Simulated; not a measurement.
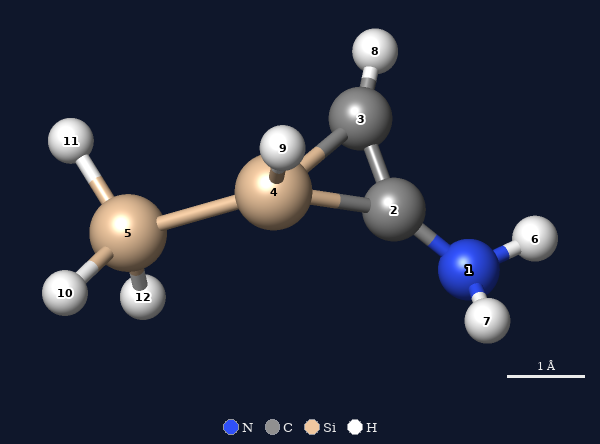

The input geometry (ball-and-stick view, seen at a tilt; atoms are numbered from 1 in the order of the input). Bond lengths as drawn: C–C 1.30 Å, C–H 1.01 Å, C–N 1.27 Å, C–Si 1.82 to 1.89 Å, H–N 1.04 Å, H–Si 1.46 to 1.49 Å and Si–Si 2.24 Å.

## Geometry relaxation of C2H7NSi2 (part 1 of 2)

- system: C2H7NSi2, SMILES NC1=C[SiH]1[SiH3]
- method: RHF/STO-3G

It belongs to a series of runs on one base structure; here: start relaxed. Figures and captions count atoms from 1; the log counts them from 0 in places.

Log
```
The last accepted step is kept in [file] (removed where the run ends without a failure and the disk answers)
Engine: dft, x86_64-unknown-linux-gnu
Functional definition: HF
  exchange = exact_x
  correlation = 0
these checks for a lower state are left out or cut short: stability, starts, cluster_reference, orbital_swaps, neighbouring_geometries, increment
547 factors; integrals over basis functions are off by at most 1.3e-5 eV
mean field evaluation 1: about -19146.6193 eV, gradient 1.9e1 eV
mean field evaluation 2: about -19146.7188 eV, gradient 1.9e1 eV
mean field evaluation 4: about -19148.1741 eV, gradient 2.4e0 eV
mean field evaluation 8: about -19148.1985 eV, gradient 1.7e-2 eV
mean field -19148.19850317 eV, -703.6833158765 hartree, gradient 1.1e-6 eV, S^2 0.000000; 0 other end points of the search recorded, 0 dependent functions left out
the calculation of the forces begins
reference -19148.19850317 eV, -703.6833158765 hartree; 27, 27 occupied and 13, 13 virtual orbitals, 547 factors
relax step   1: F+E_penalty+E_count = -19148.19850317 eV  Δ(F+E_penalty+E_count) = +0.000e0 eV  max|allowed force component| = 7.840e0 eV/Å  Δτ_max = 0.0000 Å  (27 SCF iters, accepted)
these checks for a lower state are left out or cut short: stability, starts, cluster_reference, orbital_swaps, neighbouring_geometries, increment
547 factors; integrals over basis functions are off by at most 1.6e-5 eV
mean field evaluation 16: about -19149.4355 eV, gradient 1.6e-1 eV
mean field -19149.43563700 eV, -703.7287797060 hartree, gradient 2.2e-6 eV, S^2 0.000000; 0 other end points of the search recorded, 0 dependent functions left out
[... from here on the field's lines of each further geometry are left out, up to the last ...]
relax step   2: F+E_penalty+E_count = -19149.43563700 eV  Δ(F+E_penalty+E_count) = -1.237e0 eV  max|allowed force component| = 1.748e0 eV/Å  Δτ_max = 0.1927 Å  (26 SCF iters, accepted)
relax step   3: F+E_penalty+E_count = -19149.61252753 eV  Δ(F+E_penalty+E_count) = -1.769e-1 eV  max|allowed force component| = 7.020e-1 eV/Å  Δτ_max = 0.1627 Å  (28 SCF iters, accepted)
relax step   4: F+E_penalty+E_count = -19149.60400471 eV  Δ(F+E_penalty+E_count) = +8.523e-3 eV  max|allowed force component| = 1.048e0 eV/Å  Δτ_max = 0.2000 Å  (25 SCF iters, rejected (line search))
relax step   5: F+E_penalty+E_count = -19149.68146302 eV  Δ(F+E_penalty+E_count) = -6.894e-2 eV  max|allowed force component| = 2.079e-1 eV/Å  Δτ_max = 0.0974 Å  (27 SCF iters, accepted)
relax step   6: F+E_penalty+E_count = -19149.68745595 eV  Δ(F+E_penalty+E_count) = -5.993e-3 eV  max|allowed force component| = 3.076e-1 eV/Å  Δτ_max = 0.0876 Å  (19 SCF iters, accepted)
relax step   7: F+E_penalty+E_count = -19149.68938741 eV  Δ(F+E_penalty+E_count) = -1.931e-3 eV  max|allowed force component| = 8.488e-2 eV/Å  Δτ_max = 0.0814 Å  (19 SCF iters, accepted)
relax step   8: F+E_penalty+E_count = -19149.69160055 eV  Δ(F+E_penalty+E_count) = -2.213e-3 eV  max|allowed force component| = 3.330e-2 eV/Å  Δτ_max = 0.0522 Å  (19 SCF iters, accepted)
relax step   9: F+E_penalty+E_count = -19149.69274584 eV  Δ(F+E_penalty+E_count) = -1.145e-3 eV  max|allowed force component| = 2.486e-2 eV/Å  Δτ_max = 0.0395 Å  (20 SCF iters, accepted)
relax step  10: F+E_penalty+E_count = -19149.69310613 eV  Δ(F+E_penalty+E_count) = -3.603e-4 eV  max|allowed force component| = 9.876e-2 eV/Å  Δτ_max = 0.0869 Å  (19 SCF iters, accepted)
relax step  11: F+E_penalty+E_count = -19149.69372304 eV  Δ(F+E_penalty+E_count) = -6.169e-4 eV  max|allowed force component| = 6.617e-2 eV/Å  Δτ_max = 0.0099 Å  (22 SCF iters, accepted)
relax step  12: F+E_penalty+E_count = -19149.69442419 eV  Δ(F+E_penalty+E_count) = -7.011e-4 eV  max|allowed force component| = 1.008e-2 eV/Å  Δτ_max = 0.0325 Å  (20 SCF iters, accepted)
relax step  13: F+E_penalty+E_count = -19149.69498427 eV  Δ(F+E_penalty+E_count) = -5.601e-4 eV  max|allowed force component| = 7.372e-2 eV/Å  Δτ_max = 0.0910 Å  (19 SCF iters, accepted)
relax step  14: F+E_penalty+E_count = -19149.69535390 eV  Δ(F+E_penalty+E_count) = -3.696e-4 eV  max|allowed force component| = 4.121e-2 eV/Å  Δτ_max = 0.0257 Å  (21 SCF iters, accepted)
relax step  15: F+E_penalty+E_count = -19149.69569682 eV  Δ(F+E_penalty+E_count) = -3.429e-4 eV  max|allowed force component| = 3.553e-2 eV/Å  Δτ_max = 0.0328 Å  (20 SCF iters, accepted)
relax step  16: F+E_penalty+E_count = -19149.69590228 eV  Δ(F+E_penalty+E_count) = -2.055e-4 eV  max|allowed force component| = 3.599e-2 eV/Å  Δτ_max = 0.0502 Å  (20 SCF iters, accepted)
relax step  17: F+E_penalty+E_count = -19149.69599138 eV  Δ(F+E_penalty+E_count) = -8.911e-5 eV  max|allowed force component| = 3.074e-2 eV/Å  Δτ_max = 0.0338 Å  (20 SCF iters, accepted)
the calculation of the forces begins
reference -19149.69607462 eV, -703.7383506121 hartree; 27, 27 occupied and 13, 13 virtual orbitals, 547 factors
relax step  18: F+E_penalty+E_count = -19149.69607462 eV  Δ(F+E_penalty+E_count) = -8.324e-5 eV  max|allowed force component| = 2.351e-2 eV/Å  Δτ_max = 0.0080 Å  (21 SCF iters, accepted)
these checks for a lower state are left out or cut short: stability, starts, cluster_reference, orbital_swaps, neighbouring_geometries, increment
547 factors; integrals over basis functions are off by at most 2.0e-5 eV
mean field -19149.69612884 eV, -703.7383526046 hartree, gradient 2.2e-6 eV, S^2 0.000000; 0 other end points of the search recorded, 0 dependent functions left out
the calculation of the forces begins
reference -19149.69612884 eV, -703.7383526046 hartree; 27, 27 occupied and 13, 13 virtual orbitals, 547 factors
relax step  19: F+E_penalty+E_count = -19149.69612884 eV  Δ(F+E_penalty+E_count) = -5.422e-5 eV  max|allowed force component| = 8.083e-3 eV/Å  Δτ_max = 0.0111 Å  (21 SCF iters, accepted)
```

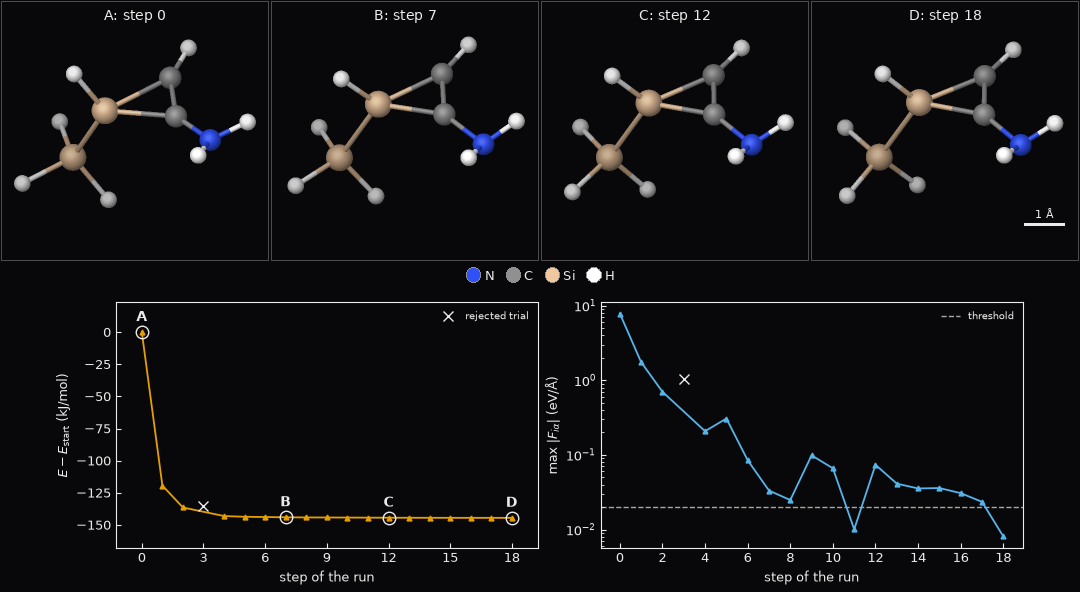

Frames of the relaxation (ball-and-stick view, seen at a tilt) above the curves, on which the letters mark them (the first geometry is step 0 here and step 1 in the log).

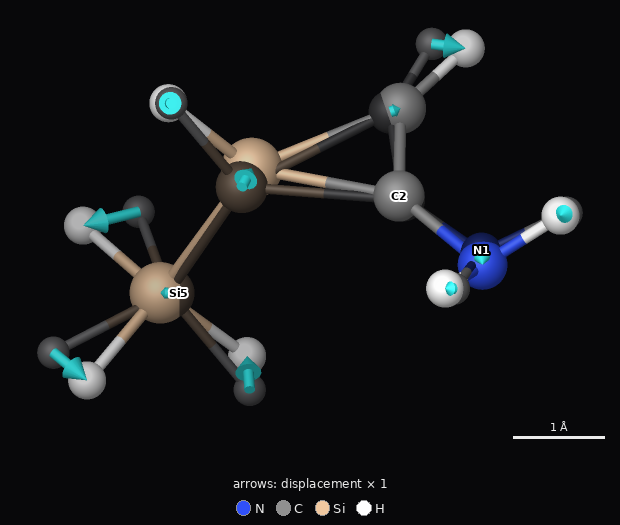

Start (faint) and end (solid) with the displacements as teal arrows, at true length (ball-and-stick view, seen at a tilt). The two geometries are laid on each other by the best rigid fit. The largest move after the best rigid fit is that of H11, 0.68 Å. Largest moves by element: H 0.68 Å, Si 0.35 Å, N 0.15 Å, C 0.12 Å. Distances before and after: N1–C2 1.271 → 1.425 Å, C3–Si4 1.887 → 1.775 Å, Si5–H10 1.495 → 1.424 Å, C3–H8 1.014 → 1.075 Å. Among the angles that change: C3–Si4–Si5 110.4° → 124.3°, Si5–Si4–H9 126.1° → 113.5°, C3–Si4–H9 109.0° → 118.1°. After 18 geometry steps the energy has fallen by 144.5 kJ/mol. The largest force component goes from 7.8 to 0.0081 eV/Å. The line search rejected the trial step at point 3 (counted from 0) and went back. (Atoms are counted from 1 in the order of the input.)

```
Total energy: -19149.69612884 eV, -703.7383526046 hartree
Atom 0 at    -1.752648     1.338735     1.079777 Å, force     0.003723    -0.003665    -0.002133 eV/Å
Atom 1 at    -0.926274     0.216158     0.784186 Å, force    -0.001880    -0.000517     0.002047 eV/Å
Atom 2 at    -1.050810    -1.056582     0.506184 Å, force     0.008083    -0.004756    -0.003364 eV/Å
Atom 3 at     0.634867    -0.524662     0.343947 Å, force    -0.003100     0.001234     0.001545 eV/Å
Atom 4 at     1.668177    -0.173570    -1.618487 Å, force    -0.005733    -0.000944    -0.000569 eV/Å
Atom 5 at    -2.635744     1.041980     1.520029 Å, force     0.001945     0.003477     0.000871 eV/Å
Atom 6 at    -1.284061     1.984737     1.729990 Å, force    -0.003372    -0.000998     0.000003 eV/Å
Atom 7 at    -1.832544    -1.792772     0.447938 Å, force    -0.002689     0.004295     0.001468 eV/Å
Atom 8 at     1.532817    -0.800917     1.418294 Å, force    -0.000608    -0.000200     0.000572 eV/Å
Atom 9 at     2.567846     0.925796    -1.525433 Å, force     0.002199     0.002268     0.000420 eV/Å
Atom 10 at     2.423505    -1.318749    -1.999337 Å, force     0.000486     0.000032     0.000778 eV/Å
Atom 11 at     0.731969     0.104546    -2.653088 Å, force     0.000946    -0.000226    -0.001637 eV/Å
Dipole moment:     0.122817    -0.007741     0.241907 e Å
Checks for a lower state left out: stability, starts, cluster_reference, orbital_swaps, neighbouring_geometries, increment
```

Trajectory as extended XYZ (Å, eV, eV/Å), 19 frames, from step=1 to step=19
```
12
Properties=species:S:1:pos:R:3:forces:R:3 step=1 energy=-19148.19850
N    -1.7548    1.1917    1.0585   -6.9053   7.8400   3.2125
C    -0.9743    0.2422    0.7346    6.3511  -7.0392  -1.6375
C    -0.9397   -1.0304    0.4838    4.9513   3.3638  -0.0894
Si    0.7677   -0.2277    0.4678   -3.2124  -2.5461   0.9235
Si    1.5829   -0.1669   -1.6137    2.0108   0.7100  -0.6433
H    -2.7148    0.9332    1.3677    0.8510   0.2851  -0.3157
H    -1.3830    1.9568    1.6535   -0.2762  -0.6402  -0.6388
H    -1.4730   -1.8905    0.4216   -2.1754  -2.4147  -0.1865
H     1.5085   -0.6440    1.6881   -0.3367   0.8882  -1.4660
H     2.9108    0.5164   -1.5513   -1.5490  -0.9070  -0.3430
H     1.7946   -1.5257   -2.1242   -0.2110   1.1334   0.3522
H     0.7522    0.5896   -2.5524    0.5018  -0.6734   0.8321
12
Properties=species:S:1:pos:R:3:forces:R:3 step=2 energy=-19149.43564
N    -1.8168    1.2403    1.1113   -1.3794   1.0400  -0.1906
C    -0.9875    0.1837    0.7902    1.6544   0.1100   0.0893
C    -0.9762   -1.0865    0.5201    1.7482  -0.4621  -0.4300
Si    0.6889   -0.3734    0.3980   -0.8275  -0.4431   0.8042
Si    1.7213   -0.1411   -1.5942   -0.9202  -0.1701  -0.1847
H    -2.7641    1.0124    1.4213    0.0325  -0.1341   0.0813
H    -1.4279    2.0091    1.6582    0.2432  -0.1731   0.0687
H    -1.5923   -1.9553    0.4261   -0.5187   0.0400   0.1311
H     1.5729   -0.5378    1.5408   -0.4834   0.0684  -0.5819
H     2.9886    0.4992   -1.6667   -0.0019   0.0879   0.3222
H     1.8646   -1.4562   -2.1227    0.1529   0.0572  -0.0871
H     0.8057    0.5504   -2.4483    0.2998  -0.0210  -0.0224
12
Properties=species:S:1:pos:R:3:forces:R:3 step=3 energy=-19149.61253
N    -1.8065    1.2643    1.0612   -0.2714  -0.0798  -0.7020
C    -0.9419    0.1824    0.7916    0.2552   0.2750   0.3028
C    -0.9364   -1.1023    0.5494   -0.0851  -0.5535  -0.0766
Si    0.6981   -0.4265    0.4176   -0.0699   0.1298   0.0110
Si    1.6526   -0.1504   -1.6015   -0.0728  -0.0847   0.0193
H    -2.7395    1.0166    1.3941   -0.1020  -0.1975   0.1747
H    -1.4151    2.0181    1.6237    0.2512   0.0197   0.2278
H    -1.5960   -1.9559    0.4701   -0.0485   0.4477   0.1464
H     1.5794   -0.5612    1.5397   -0.0165  -0.0145  -0.2341
H     2.9046    0.5197   -1.5289    0.0379   0.0329   0.0340
H     1.8694   -1.4285   -2.1868    0.1112  -0.0316  -0.0208
H     0.8085    0.5683   -2.4964    0.0105   0.0566   0.1174
12
Properties=species:S:1:pos:R:3:forces:R:3 step=4 energy=-19149.60401 accepted=F
N    -1.8335    1.2811    0.9283   -0.0185  -0.2238   0.7514
C    -0.9434    0.1799    0.8108    0.9855  -0.2923  -1.0480
C    -0.9766   -1.1080    0.5906   -0.0830  -0.2399   0.2900
Si    0.6682   -0.4880    0.4037    0.0527   0.2630   0.2386
Si    1.6411   -0.1405   -1.5821   -0.0068  -0.0281  -0.1287
H    -2.6255    0.9335    1.5029   -0.0398   0.8348  -0.0344
H    -1.3399    2.0412    1.4398   -0.6622  -0.2409   0.0079
H    -1.6854   -1.9105    0.5585   -0.2386  -0.0661  -0.0390
H     1.5889   -0.6520    1.4836   -0.0512   0.0105  -0.0191
H     2.8475    0.6011   -1.4470    0.0192   0.0229   0.0465
H     1.9633   -1.3761   -2.2084    0.0227  -0.0255  -0.0482
H     0.7725    0.5831   -2.4467    0.0199  -0.0148  -0.0172
12
Properties=species:S:1:pos:R:3:forces:R:3 step=5 energy=-19149.68146
N    -1.8255    1.2794    0.9948   -0.1456  -0.0883  -0.0399
C    -0.9338    0.1896    0.7915    0.0879  -0.0128  -0.0659
C    -0.9521   -1.1025    0.5810   -0.1709  -0.1855   0.0365
Si    0.6852   -0.4519    0.3994    0.0359   0.0878  -0.0286
Si    1.6540   -0.1587   -1.6042    0.0738  -0.0171  -0.0152
H    -2.7094    0.9799    1.4340    0.1139   0.0048  -0.0104
H    -1.4054    2.0082    1.5858   -0.0010  -0.0106   0.0509
H    -1.6551   -1.9194    0.5384    0.0011   0.2079   0.0635
H     1.5962   -0.5901    1.4879    0.0267  -0.0142   0.0025
H     2.8867    0.5455   -1.4811   -0.0405  -0.0115   0.0062
H     1.9319   -1.4143   -2.2180    0.0055   0.0400   0.0084
H     0.8045    0.5791   -2.4755    0.0134  -0.0005  -0.0080
12
Properties=species:S:1:pos:R:3:forces:R:3 step=6 energy=-19149.68746
N    -1.8335    1.2840    0.9962    0.0935  -0.0029  -0.1290
C    -0.9311    0.2040    0.7763    0.0523  -0.0754   0.0058
C    -0.9692   -1.0911    0.5901    0.0185   0.1080   0.0040
Si    0.6763   -0.4564    0.3779   -0.0143  -0.0081  -0.0671
Si    1.6677   -0.1637   -1.6202    0.0095  -0.0288   0.0336
H    -2.6939    0.9519    1.4435   -0.3076  -0.1380   0.0802
H    -1.4267    1.9837    1.6261    0.1655   0.1899   0.0765
H    -1.7064   -1.8733    0.5925    0.0087  -0.0524  -0.0234
H     1.5953   -0.6001    1.4609   -0.0051   0.0055  -0.0116
H     2.8814    0.5657   -1.4697   -0.0127   0.0026   0.0065
H     1.9888   -1.4141   -2.2215   -0.0040   0.0088   0.0104
H     0.8285    0.5543   -2.5179   -0.0043  -0.0091   0.0142
12
Properties=species:S:1:pos:R:3:forces:R:3 step=7 energy=-19149.68939
N    -1.8462    1.2783    1.0176    0.0849   0.0243   0.0343
C    -0.9384    0.2042    0.7795   -0.0843   0.0621  -0.0568
C    -0.9797   -1.0854    0.5649    0.0374  -0.0682   0.0223
Si    0.6678   -0.4542    0.3701   -0.0076  -0.0137  -0.0015
Si    1.6733   -0.1696   -1.6183   -0.0149   0.0468   0.0105
H    -2.6822    0.9508    1.5240    0.0086  -0.0073  -0.0307
H    -1.4066    2.0116    1.5916   -0.0260  -0.0061   0.0041
H    -1.7124   -1.8721    0.5437   -0.0004  -0.0045   0.0259
H     1.5835   -0.6066    1.4544   -0.0056  -0.0260  -0.0036
H     2.8633    0.5969   -1.4653    0.0007  -0.0014  -0.0081
H     2.0332   -1.4203   -2.1956    0.0008   0.0007   0.0138
H     0.8215    0.5111   -2.5326    0.0065  -0.0066  -0.0102
```

Run time: the run behind this (12 atoms in its input) took 63 s (wall time) on one thread of Intel Xeon at 2.5 GHz (Skylake/Cascade Lake), with a peak memory of 0.12 GiB. Launch command: `dft run input.yaml --threads 1 --pin off --max-ram 2048MiB --backend cpu --events-out ev --progress --plain --runs-dir out`. The host was shared, so the time is rough. The program was a development build.
